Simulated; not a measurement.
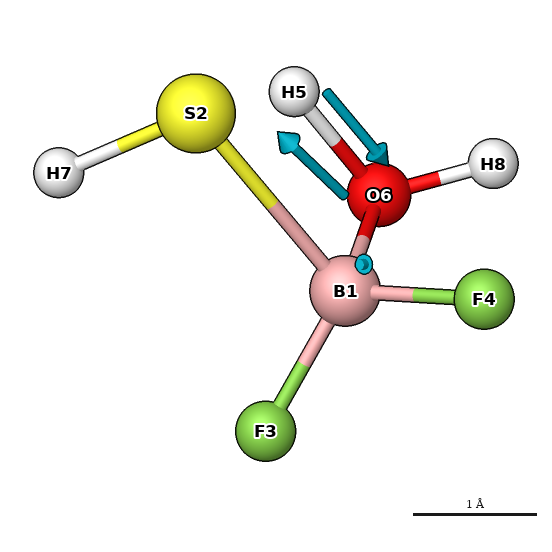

Arrows show the forces on the atoms, 1 Å of arrow for 1 eV/Å; forces under a tenth of the largest aren't drawn. Level of theory: PBE0-D4/def2-SVP.

Q: Along which bond is the force strongest?

A: H5–O6, now 1.235 Å: the forces pull its atoms together, so a first step downhill shortens it.

List the force components in the frame of the picture (x right, y up, z towards the viewer), in eV/Å.

```
atom     Fx     Fy     Fz
  B1   0.10   0.01  −0.17
  S2  −0.06   0.04   0.00
  F3   0.00   0.02   0.01
  F4  −0.01   0.00   0.00
  H5   0.52  −0.62  −0.40
  O6  −0.56   0.53   0.55
  H7   0.01   0.01   0.01
  H8   0.00   0.00   0.00
```

The PBE0-D4/def2-SVP run behind this (8 atoms in its input) needed 32 s of wall time on 4 threads of Arm Neoverse V1. The host was shared, and the program was a development build.
